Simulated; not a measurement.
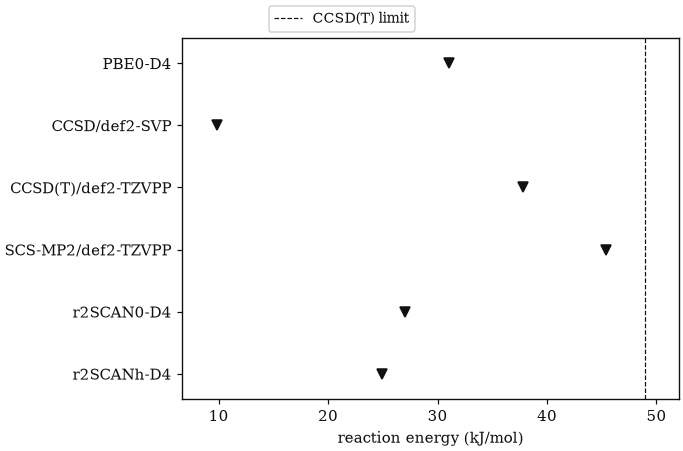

Electronic reaction energy of CH₂I₂ (ICI) + HF (F) → CH₂FI (FCI) + HI (I) (SMILES in brackets) at several levels (functionals in def2-TZVPP unless a basis is named), isolated molecules at PBE0-D4 triple-zeta geometries, minima by their frequencies, no zero-point or thermal terms. The line is frozen-core CCSD(T) at the basis limit (MP2 extrapolated from triple and quadruple zeta, plus CCSD(T) less MP2 in a smaller set). The distance of CCSD/def2-SVP, CCSD(T)/def2-TZVPP and SCS-MP2/def2-TZVPP to the limit includes basis error. Core potentials past Kr. The limit lies 11.1 kJ/mol from CCSD(T)/def2-TZVPP, so the line itself is uncertain by a part of that.

### What range do the values span, the line included?

From 9.8 kJ/mol (CCSD/def2-SVP) to 48.9 kJ/mol (CCSD(T) limit).

### What do zero-point energy and temperature add?

Zero-point change −3.6 kJ/mol; at 298.15 K and 1 bar the CCSD(T) limit plus thermal terms gives an enthalpy of reaction of 44.0 and a free energy of 41.7 kJ/mol (harmonic PBE0-D4 modes, ideal gas).

Caveats: outer-core shells are correlated without core-valence functions, which makes the correlated values less sure; spin-orbit coupling is left out, and with I it can shift these values.
